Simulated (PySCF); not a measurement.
```csv
atom,x (Å),y (Å),z (Å)
C,-2.2434,-1.5668,-0.2460
Si,-1.1804,0.0075,-0.2336
C,-2.1936,1.5258,-0.7613
C,0.4964,-0.1445,-1.1399
C,1.4520,-0.4214,0.0217
C,2.8929,-0.0255,-0.2729
F,2.9878,1.3203,-0.5377
C,0.8926,0.3295,1.2387
O,-0.5050,0.2101,1.2569
H,-3.0596,-1.4720,0.4624
H,-2.6789,-1.7289,-1.2257
H,-1.6767,-2.4535,0.0209
H,-2.5878,1.4035,-1.7642
H,-3.0375,1.6653,-0.0936
H,-1.6048,2.4378,-0.7430
H,0.7679,0.7983,-1.6137
H,0.5646,-0.9241,-1.8939
H,1.4413,-1.4925,0.2458
H,3.5470,-0.2193,0.5841
H,3.2731,-0.5439,-1.1593
H,1.2804,-0.0757,2.1775
H,1.1611,1.3894,1.1725
```

Geometry: GFN2-xTB.

These are results of PBE0/pcSseg-1, SCF density, gas phase, non-relativistic (PySCF 2.14.0), not measurements.

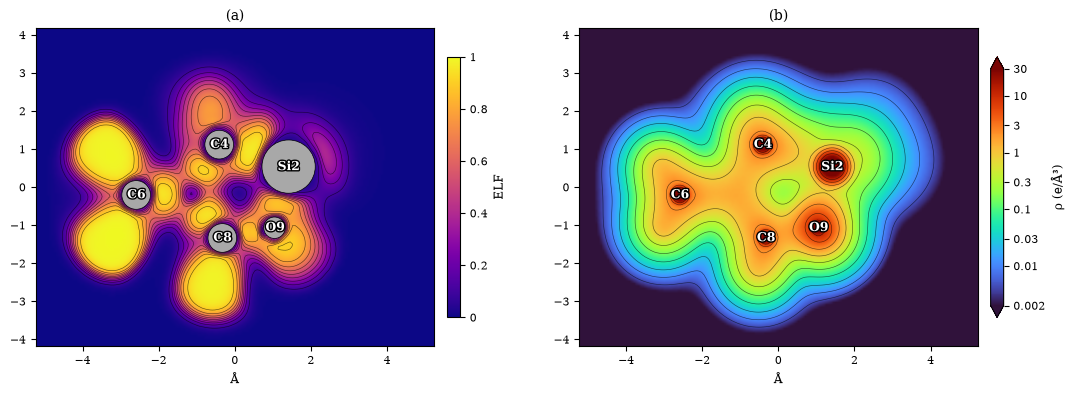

C$_{6}$H$_{13}$FOSi. (a) electron localisation function; (b) electron density on the plane of atoms C4, Si2 and O9. Grey discs cover the atomic cores in the ELF map.

Read the bonding off the picture.

The section cuts through Si, C and O sites. C–O (1.40 Å): the density is about 2.1 e/Å³ at the midpoint, with its minimum of 1.8 e/Å³ about 0.5 Å from C; the ELF peaks at about 0.90 between the atoms; a shared but strongly polarised pair. Si–O (1.65 Å): the density is about 1.1 e/Å³ at the midpoint; the ELF peaks at about 0.85 between the atoms; a polar covalent bond. C–Si (1.91 Å): ρ at the midpoint is about 0.92 e/Å³; the ELF peaks at about 0.95 between the atoms: localised, covalent bonding. The ELF also peaks beside O9, away from the bonds: lone-pair regions.

Timing: the PBE0/pcSseg-1 NMR shielding run behind this (22 atoms in its input) took 1.9 min of wall time on one thread of Arm Neoverse N1, with a peak memory of 1.1 GiB. The host was shared with other jobs.
